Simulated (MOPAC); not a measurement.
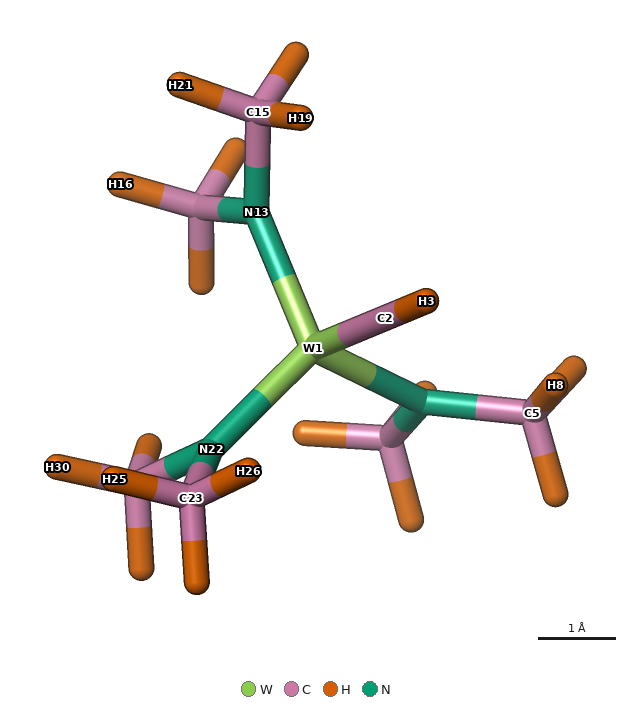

Figure 1. The structure as given in the input (stick view, seen at a tilt; atoms are numbered from 1 in the order of the input). Sticks mark near contacts. Bond lengths as drawn: C–H 1.08 to 1.10 Å, C–N 1.45 Å, C–W 1.86 Å and N–W 1.97 Å.

# Geometry relaxation of C$_{7}$H$_{19}$N$_{3}$W (part 1 of 3)

The run: geometry relaxation of C$_{7}$H$_{19}$N$_{3}$W (W(CH)(NMe2)3). Method and program: PM6-D3H4, closed shell, dispersion D3H4, COSMO solvent methanol (MOPAC 23.2.5).

The geometry comes from this level: GFN2-xTB.

## Input (run.mop)
```
PM6-D3H4 GNORM=0.1 CHARGE=0 CYCLES=200 LBFGS EPS=32.6 AUX(PRECISION=9) THREADS=1
PM6-D3H4 optimise
[CH]#[W]([N](C)C)([N](C)C)[N](C)C
W      0.020910    -0.012170     0.494330
C      0.068310    -0.044070     2.350630
H      0.093170    -0.064260     3.431510
N      1.937720     0.039660     0.036750
C      3.151490     0.118210     0.819790
C      2.249370    -0.010390    -1.376010
H      3.799320    -0.752030     0.632860
H      2.891470     0.147300     1.877970
H      3.725530     1.022800     0.566970
H      1.340660    -0.112270    -1.979190
H      2.776560     0.900050    -1.706750
H      2.902530    -0.866970    -1.611220
N     -0.994880     1.639880     0.140530
C     -1.128790     2.013780    -1.251540
C     -1.659610     2.603830     0.989980
H     -2.185920     2.035510    -1.564800
H     -0.597770     1.311690    -1.903370
H     -0.714700     3.018680    -1.436770
H     -1.542350     2.301410     2.030570
H     -1.231770     3.609330     0.857380
H     -2.732900     2.662990     0.753070
N     -0.924320    -1.692100     0.080090
C     -1.441980    -2.772570     0.891120
C     -1.205540    -1.929690    -1.319990
H     -2.532360    -2.869860     0.770390
H     -1.216090    -2.571630     1.938000
H     -0.986970    -3.732720     0.604950
H     -0.845140    -1.103550    -1.942670
H     -0.727290    -2.857240    -1.676480
H     -2.288650    -2.033610    -1.498110
```

Machine: 1 thread of Arm Neoverse N1, 98 GiB of memory available, shared host.

Launch command:
```bash
mopac run.mop
```

## Output
```
MOPAC v23.2.5
PM6-D3H4 CALCULATION RESULTS

 *  PM6-D3H4   - CORRECT DISPERSION AND HYDROGEN BOND TERMS USING THE D3H4 METHOD
 *
 *
 *
 *                 CHARGE ON SYSTEM = 0
 *
 *
 *
 *  EPS=32.6   - USE COSMO IMPLICIT SOLVATION MODEL
 *  LBFGS      - USE THE LBFGS GEOMETRY OPTIMIZER
 *  THREADS=1  - MULTI-THREADING NOT USED
 *  CYCLES=    - DO A MAXIMUM OF 200 STEPS
 *  GNORM      - EXIT WHEN GRADIENT NORM DROPS BELOW 0.100
 *  AUX        - OUTPUT AUXILIARY INFORMATION
PM6-D3H4 GNORM=0.1 CHARGE=0 CYCLES=200 LBFGS EPS=32.6 AUX(PRECISION=9) THREADS=1
 PM6-D3H4 optimise
 [CH]#[W]([N](C)C)([N](C)C)[N](C)C
   ATOM   CHEMICAL          X               Y               Z
  NUMBER   SYMBOL      (ANGSTROMS)     (ANGSTROMS)     (ANGSTROMS)

     1       W          0.02091000  *  -0.01217000  *   0.49433000  *
     2       C          0.06831000  *  -0.04407000  *   2.35063000  *
     3       H          0.09317000  *  -0.06426000  *   3.43151000  *
     4       N          1.93772000  *   0.03966000  *   0.03675000  *
     5       C          3.15149000  *   0.11821000  *   0.81979000  *
     6       C          2.24937000  *  -0.01039000  *  -1.37601000  *
     7       H          3.79932000  *  -0.75203000  *   0.63286000  *
     8       H          2.89147000  *   0.14730000  *   1.87797000  *
     9       H          3.72553000  *   1.02280000  *   0.56697000  *
    10       H          1.34066000  *  -0.11227000  *  -1.97919000  *
    11       H          2.77656000  *   0.90005000  *  -1.70675000  *
    12       H          2.90253000  *  -0.86697000  *  -1.61122000  *
    13       N         -0.99488000  *   1.63988000  *   0.14053000  *
    14       C         -1.12879000  *   2.01378000  *  -1.25154000  *
    15       C         -1.65961000  *   2.60383000  *   0.98998000  *
    16       H         -2.18592000  *   2.03551000  *  -1.56480000  *
    17       H         -0.59777000  *   1.31169000  *  -1.90337000  *
    18       H         -0.71470000  *   3.01868000  *  -1.43677000  *
    19       H         -1.54235000  *   2.30141000  *   2.03057000  *
    20       H         -1.23177000  *   3.60933000  *   0.85738000  *
    21       H         -2.73290000  *   2.66299000  *   0.75307000  *
    22       N         -0.92432000  *  -1.69210000  *   0.08009000  *
    23       C         -1.44198000  *  -2.77257000  *   0.89112000  *
    24       C         -1.20554000  *  -1.92969000  *  -1.31999000  *
    25       H         -2.53236000  *  -2.86986000  *   0.77039000  *
    26       H         -1.21609000  *  -2.57163000  *   1.93800000  *
    27       H         -0.98697000  *  -3.73272000  *   0.60495000  *
    28       H         -0.84514000  *  -1.10355000  *  -1.94267000  *
    29       H         -0.72729000  *  -2.85724000  *  -1.67648000  *
    30       H         -2.28865000  *  -2.03361000  *  -1.49811000  *

          CARTESIAN COORDINATES

    NO.       ATOM           X           Y           Z

     1         W          0.0209     -0.0122      0.4943
     2         C          0.0683     -0.0441      2.3506
     3         H          0.0932     -0.0643      3.4315
     4         N          1.9377      0.0397      0.0367
     5         C          3.1515      0.1182      0.8198
     6         C          2.2494     -0.0104     -1.3760
     7         H          3.7993     -0.7520      0.6329
     8         H          2.8915      0.1473      1.8780
     9         H          3.7255      1.0228      0.5670
    10         H          1.3407     -0.1123     -1.9792
    11         H          2.7766      0.9001     -1.7067
    12         H          2.9025     -0.8670     -1.6112
    13         N         -0.9949      1.6399      0.1405
    14         C         -1.1288      2.0138     -1.2515
    15         C         -1.6596      2.6038      0.9900
    16         H         -2.1859      2.0355     -1.5648
    17         H         -0.5978      1.3117     -1.9034
    18         H         -0.7147      3.0187     -1.4368
    19         H         -1.5423      2.3014      2.0306
    20         H         -1.2318      3.6093      0.8574
    21         H         -2.7329      2.6630      0.7531
    22         N         -0.9243     -1.6921      0.0801
    23         C         -1.4420     -2.7726      0.8911
    24         C         -1.2055     -1.9297     -1.3200
    25         H         -2.5324     -2.8699      0.7704
    26         H         -1.2161     -2.5716      1.9380
    27         H         -0.9870     -3.7327      0.6050
    28         H         -0.8451     -1.1036     -1.9427
    29         H         -0.7273     -2.8572     -1.6765
    30         H         -2.2887     -2.0336     -1.4981

           Empirical Formula: C7 H19 N3 W  =    30 atoms

      MOLECULAR POINT GROUP   :   C1

      RHF CALCULATION, NO. OF DOUBLY OCCUPIED LEVELS = 34

          Geometry optimization using L-BFGS
 CYCLE:     1 TIME:   0.059 TIME LEFT:  2.00D  GRAD.:   202.165 HEAT:  106.0460
 CYCLE:     2 TIME:   0.023 TIME LEFT:  2.00D  GRAD.:   200.197 HEAT:  105.6475
 CYCLE:     3 TIME:   0.035 TIME LEFT:  2.00D  GRAD.:   104.796 HEAT:  82.63760
 CYCLE:     4 TIME:   0.031 TIME LEFT:  2.00D  GRAD.:   198.134 HEAT:  105.6507
 CYCLE:     5 TIME:   0.023 TIME LEFT:  2.00D  GRAD.:   201.408 HEAT:  103.9080
 CYCLE:     6 TIME:   0.023 TIME LEFT:  2.00D  GRAD.:   226.701 HEAT:  95.41874
 CYCLE:     7 TIME:   0.023 TIME LEFT:  2.00D  GRAD.:   213.112 HEAT:  93.69006
 CYCLE:     8 TIME:   0.023 TIME LEFT:  2.00D  GRAD.:   205.859 HEAT:  93.16222
 CYCLE:     9 TIME:   0.023 TIME LEFT:  2.00D  GRAD.:   203.377 HEAT:  92.65739
 CYCLE:    10 TIME:   0.023 TIME LEFT:  2.00D  GRAD.:   203.890 HEAT:  92.15645
 CYCLE:    11 TIME:   0.020 TIME LEFT:  2.00D  GRAD.:   205.470 HEAT:  92.14633
 CYCLE:    12 TIME:   0.023 TIME LEFT:  2.00D  GRAD.:   204.824 HEAT:  91.80313
 CYCLE:    13 TIME:   0.023 TIME LEFT:  2.00D  GRAD.:   204.868 HEAT:  91.67408
 CYCLE:    14 TIME:   0.023 TIME LEFT:  2.00D  GRAD.:   202.709 HEAT:  91.30527
 CYCLE:    15 TIME:   0.023 TIME LEFT:  2.00D  GRAD.:   195.660 HEAT:  90.74191
 CYCLE:    16 TIME:   0.023 TIME LEFT:  2.00D  GRAD.:   179.508 HEAT:  89.96406
 CYCLE:    17 TIME:   0.027 TIME LEFT:  2.00D  GRAD.:   130.615 HEAT:  82.92202
 CYCLE:    18 TIME:   0.027 TIME LEFT:  2.00D  GRAD.:    69.955 HEAT:  77.71650
 CYCLE:    19 TIME:   0.027 TIME LEFT:  2.00D  GRAD.:    55.667 HEAT:  76.03117
 CYCLE:    20 TIME:   0.031 TIME LEFT:  2.00D  GRAD.:    80.113 HEAT:  77.55903
 CYCLE:    21 TIME:   0.027 TIME LEFT:  2.00D  GRAD.:    65.803 HEAT:  75.47575
 CYCLE:    22 TIME:   0.027 TIME LEFT:  2.00D  GRAD.:    42.819 HEAT:  75.10160
 CYCLE:    23 TIME:   0.027 TIME LEFT:  2.00D  GRAD.:    10.273 HEAT:  74.24267
 CYCLE:    24 TIME:   0.023 TIME LEFT:  2.00D  GRAD.:     6.336 HEAT:  74.14975
 CYCLE:    25 TIME:   0.020 TIME LEFT:  2.00D  GRAD.:     7.195 HEAT:  74.07284
 CYCLE:    26 TIME:   0.023 TIME LEFT:  2.00D  GRAD.:     5.786 HEAT:  74.05538
 CYCLE:    27 TIME:   0.023 TIME LEFT:  2.00D  GRAD.:     5.834 HEAT:  73.98558
 CYCLE:    28 TIME:   0.023 TIME LEFT:  2.00D  GRAD.:    10.229 HEAT:  73.95599
 CYCLE:    29 TIME:   0.020 TIME LEFT:  2.00D  GRAD.:     7.541 HEAT:  73.84746
 CYCLE:    30 TIME:   0.023 TIME LEFT:  2.00D  GRAD.:     6.142 HEAT:  73.78742
 CYCLE:    31 TIME:   0.023 TIME LEFT:  2.00D  GRAD.:     6.409 HEAT:  73.83664
 CYCLE:    32 TIME:   0.023 TIME LEFT:  2.00D  GRAD.:     2.177 HEAT:  73.83633
 CYCLE:    33 TIME:   0.020 TIME LEFT:  2.00D  GRAD.:     1.196 HEAT:  73.83478
 CYCLE:    34 TIME:   0.023 TIME LEFT:  2.00D  GRAD.:     0.749 HEAT:  73.83596
 CYCLE:    35 TIME:   0.023 TIME LEFT:  2.00D  GRAD.:     1.094 HEAT:  73.83497
 CYCLE:    36 TIME:   0.023 TIME LEFT:  2.00D  GRAD.:     0.769 HEAT:  73.83623
 CYCLE:    37 TIME:   0.023 TIME LEFT:  2.00D  GRAD.:     0.895 HEAT:  73.83407
 CYCLE:    38 TIME:   0.023 TIME LEFT:  2.00D  GRAD.:     0.940 HEAT:  73.82453
 CYCLE:    39 TIME:   0.023 TIME LEFT:  2.00D  GRAD.:     1.264 HEAT:  73.80947
 CYCLE:    40 TIME:   0.023 TIME LEFT:  2.00D  GRAD.:     1.547 HEAT:  73.76065
 CYCLE:    41 TIME:   0.023 TIME LEFT:  2.00D  GRAD.:     1.176 HEAT:  73.77292
 CYCLE:    42 TIME:   0.023 TIME LEFT:  2.00D  GRAD.:     1.587 HEAT:  73.80045
 CYCLE:    43 TIME:   0.023 TIME LEFT:  2.00D  GRAD.:     1.274 HEAT:  73.82156
 CYCLE:    44 TIME:   0.023 TIME LEFT:  2.00D  GRAD.:     1.218 HEAT:  73.77168
 CYCLE:    45 TIME:   0.023 TIME LEFT:  2.00D  GRAD.:     1.334 HEAT:  73.76931
 CYCLE:    46 TIME:   0.023 TIME LEFT:  2.00D  GRAD.:     1.227 HEAT:  73.76442
 CYCLE:    47 TIME:   0.023 TIME LEFT:  2.00D  GRAD.:     1.482 HEAT:  73.76063
 CYCLE:    48 TIME:   0.023 TIME LEFT:  2.00D  GRAD.:     2.080 HEAT:  73.76082
 CYCLE:    49 TIME:   0.023 TIME LEFT:  2.00D  GRAD.:     2.263 HEAT:  73.77667
 CYCLE:    50 TIME:   0.023 TIME LEFT:  2.00D  GRAD.:     2.550 HEAT:  73.76063
 CYCLE:    51 TIME:   0.023 TIME LEFT:  2.00D  GRAD.:     2.619 HEAT:  73.75867
 CYCLE:    52 TIME:   0.023 TIME LEFT:  2.00D  GRAD.:     2.900 HEAT:  73.74160
 CYCLE:    53 TIME:   0.023 TIME LEFT:  2.00D  GRAD.:     2.902 HEAT:  73.76468
 CYCLE:    54 TIME:   0.023 TIME LEFT:  2.00D  GRAD.:     4.664 HEAT:  73.83764
 CYCLE:    55 TIME:   0.023 TIME LEFT:  2.00D  GRAD.:    38.785 HEAT:  74.10278
 CYCLE:    56 TIME:   0.023 TIME LEFT:  2.00D  GRAD.:     6.008 HEAT:  73.77153
 CYCLE:    57 TIME:   0.023 TIME LEFT:  2.00D  GRAD.:     7.183 HEAT:  73.76989
 CYCLE:    58 TIME:   0.023 TIME LEFT:  2.00D  GRAD.:     5.365 HEAT:  73.74324
 CYCLE:    59 TIME:   0.027 TIME LEFT:  2.00D  GRAD.:     4.777 HEAT:  73.80955
 CYCLE:    60 TIME:   0.027 TIME LEFT:  2.00D  GRAD.:    44.753 HEAT:  74.45590
 CYCLE:    61 TIME:   0.023 TIME LEFT:  2.00D  GRAD.:    18.361 HEAT:  73.83959
 CYCLE:    62 TIME:   0.027 TIME LEFT:  2.00D  GRAD.:     8.110 HEAT:  73.78146
 CYCLE:    63 TIME:   0.023 TIME LEFT:  2.00D  GRAD.:     2.573 HEAT:  73.80515
 CYCLE:    64 TIME:   0.027 TIME LEFT:  2.00D  GRAD.:    13.793 HEAT:  73.86938
 CYCLE:    65 TIME:   0.023 TIME LEFT:  2.00D  GRAD.:     9.500 HEAT:  73.86661
 CYCLE:    66 TIME:   0.027 TIME LEFT:  2.00D  GRAD.:    68.587 HEAT:  74.97956
 CYCLE:    67 TIME:   0.027 TIME LEFT:  2.00D  GRAD.:    21.677 HEAT:  73.92006
 CYCLE:    68 TIME:   0.023 TIME LEFT:  2.00D  GRAD.:    69.689 HEAT:  76.13286
 CYCLE:    69 TIME:   0.027 TIME LEFT:  2.00D  GRAD.:    50.654 HEAT:  74.82656
 CYCLE:    70 TIME:   0.023 TIME LEFT:  2.00D  GRAD.:   132.148 HEAT:  82.04229
 CYCLE:    71 TIME:   0.027 TIME LEFT:  2.00D  GRAD.:   303.203 HEAT:  112.9441
 CYCLE:    72 TIME:   0.023 TIME LEFT:  2.00D  GRAD.:   161.061 HEAT:  88.26433
 CYCLE:    73 TIME:   0.027 TIME LEFT:  2.00D  GRAD.:   168.119 HEAT:  86.03616
 CYCLE:    74 TIME:   0.027 TIME LEFT:  2.00D  GRAD.:   269.962 HEAT:  107.6504
 CYCLE:    75 TIME:   0.027 TIME LEFT:  2.00D  GRAD.:   451.480 HEAT:  179.9759
 CYCLE:    76 TIME:   0.027 TIME LEFT:  2.00D  GRAD.:   325.835 HEAT:  122.5387
 CYCLE:    77 TIME:   0.031 TIME LEFT:  2.00D  GRAD.:   489.329 HEAT:  197.0451
 CYCLE:    78 TIME:   0.027 TIME LEFT:  2.00D  GRAD.:   723.435 HEAT:  379.3173
 CYCLE:    79 TIME:   0.027 TIME LEFT:  2.00D  GRAD.:   472.471 HEAT:  190.1883
 CYCLE:    80 TIME:   0.023 TIME LEFT:  2.00D  GRAD.:   608.984 HEAT:  339.4591
 CYCLE:    81 TIME:   0.031 TIME LEFT:  2.00D  GRAD.:   589.153 HEAT:  455.5474
 CYCLE:    82 TIME:   0.027 TIME LEFT:  2.00D  GRAD.:   925.519 HEAT:  433.6696

           HEAT OF FORMATION IS ESSENTIALLY STATIONARY

          CURRENT BEST VALUE OF HEAT OF FORMATION =     73.741830

 PM6-D3H4 GNORM=0.1 CHARGE=0 CYCLES=200 LBFGS EPS=32.6 AUX(PRECISION=9) THREADS=1
 PM6-D3H4 optimise
 [CH]#[W]([N](C)C)([N](C)C)[N](C)C
  W     0.02658598 +1  -0.01518597 +1   0.79432584 +1
  C     0.08524629 +1  -0.05031902 +1   2.56130278 +1
  H     0.13324662 +1  -0.07673527 +1   3.62882084 +1
  N     1.92552778 +1   0.02531833 +1  -0.01632757 +1
  C     3.14625402 +1   0.10037768 +1   0.80981487 +1
  C     2.21515660 +1  -0.02835525 +1  -1.46646386 +1
  H     3.78959792 +1  -0.79874778 +1   0.66602937 +1
  H     2.80167139 +1   0.13146421 +1   1.88755137 +1
  H     3.72952961 +1   1.02506446 +1   0.59046325 +1
  H     1.27243802 +1  -0.18231661 +1  -2.04238591 +1
  H     2.69586089 +1   0.92650613 +1  -1.80179834 +1
  H     2.91286625 +1  -0.87438553 +1  -1.69817163 +1
  N    -0.98950327 +1   1.64937946 +1   0.11663300 +1
  C    -1.10965387 +1   2.00449404 +1  -1.31693927 +1
  C    -1.65207428 +1   2.61854102 +1   1.00735717 +1
  H    -2.18161485 +1   1.96282070 +1  -1.63937716 +1
  H    -0.51622429 +1   1.29373245 +1  -1.93941257 +1
  H    -0.72580594 +1   3.04079573 +1  -1.50068055 +1
  H    -1.47821962 +1   2.25176863 +1   2.06336312 +1
  H    -1.20922628 +1   3.63715855 +1   0.90376623 +1
  H    -2.75058766 +1   2.66189891 +1   0.81674861 +1
  N    -0.92477468 +1  -1.68449071 +1   0.03588848 +1
  C    -1.42749398 +1  -2.78163025 +1   0.88572671 +1
  C    -1.22355105 +1  -1.88409372 +1  -1.40079302 +1
  H    -2.53649430 +1  -2.87517153 +1   0.81729007 +1
  H    -1.15065425 +1  -2.51170677 +1   1.94935791 +1
  H    -0.94842769 +1  -3.75341183 +1   0.62274909 +1
  H    -0.88548890 +1  -0.99966364 +1  -1.99056180 +1
  H    -0.69945129 +1  -2.79725427 +1  -1.78201129 +1
  H    -2.32472519 +1  -2.01586215 +1  -1.56227575 +1

 -------------------------------------------------------------------------------
 PM6-D3H4 GNORM=0.1 CHARGE=0 CYCLES=200 LBFGS EPS=32.6 AUX(PRECISION=9) THREADS=1
 PM6-D3H4 optimise
 [CH]#[W]([N](C)C)([N](C)C)[N](C)C

     HERBERTS TEST WAS SATISFIED IN BFGS
     SCF FIELD WAS ACHIEVED

                              PM6-D3H4 CALCULATION

          FINAL HEAT OF FORMATION =         73.74183 KCAL/MOL =     308.53582 KJ/MOL
          VAN DER WAALS AREA      =        238.56 SQUARE ANGSTROMS

          DIELECTRIC ENERGY       =         -1.43075 EV
          COSMO AREA              =        238.56 SQUARE ANGSTROMS
          COSMO VOLUME            =        263.40 CUBIC ANGSTROMS

          GRADIENT NORM           =          2.90017          =       0.52950 PER ATOM
          IONIZATION POTENTIAL    =          6.565711 EV
          HOMO LUMO ENERGIES (EV) =         -6.566  1.637
          NO. OF FILLED LEVELS    =         34
          MOLECULAR WEIGHT        =        329.0972         POINT GROUP:  C3

          MOLECULAR DIMENSIONS (Angstroms)

            Atom       Atom       Distance
            H    21    H     7     7.40087
            H    25    H    18     6.51138
            H    29    H     3     6.04237

          SCF CALCULATIONS        =         85

          WALL-CLOCK TIME         =      2.133 SECONDS
          COMPUTATION TIME        =      2.114 SECONDS

       FINAL  POINT  AND  DERIVATIVES
```
